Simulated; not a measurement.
The partial phonon density of states against wavenumber computed for YTlSO (built on the sites of a database entry of YTlS2), space group R3m.

Method: DFT LDA, scalar-relativistic, plane waves, PAW. Run with cutoff 420 eV, 10×10×10 k-mesh, 2×2×2 q-mesh, fixed occupations. The program's warnings: phonon interpolation lacks quadrupole term and vibrations at or below zero. The program warns that the interpolation holds no quadrupole term, so branches close to Γ can be off in this crystal. Spin-orbit coupling is left out, which can matter for the heavy elements here. The starting cell was built on a prototype and not taken from a measurement, so the phase need not exist.

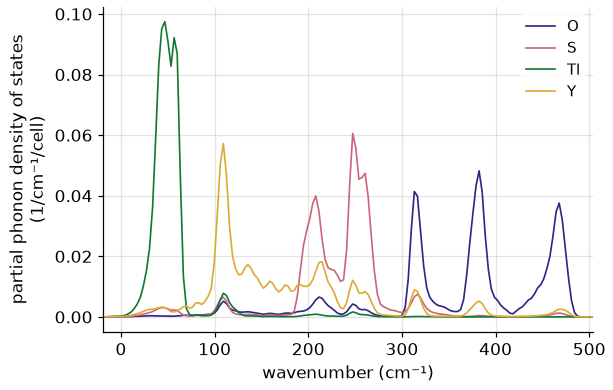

Partial phonon density of states against wavenumber.

**Question.** What are the main numbers here, and why do they look so?

Distinct peaks of the partial phonon density of states (O) stand at 211, 313, 382 and 468 cm⁻¹; the one at 382 cm⁻¹ is strongest. The top quarter of the spectrum is 91 % motion of O, the lightest element.

The run (DFPT phonons, LDA, YTlSO, 4 atoms, k-mesh 10×10×10, cutoff 420 eV, q-mesh 2×2×2) took 7.3 min on 8 threads of Arm Neoverse V2, shared host.

[Hosts, paths, dates, database ids (printed as entryN), source tags and the programs' standing remarks are cut or masked in the printed files.]
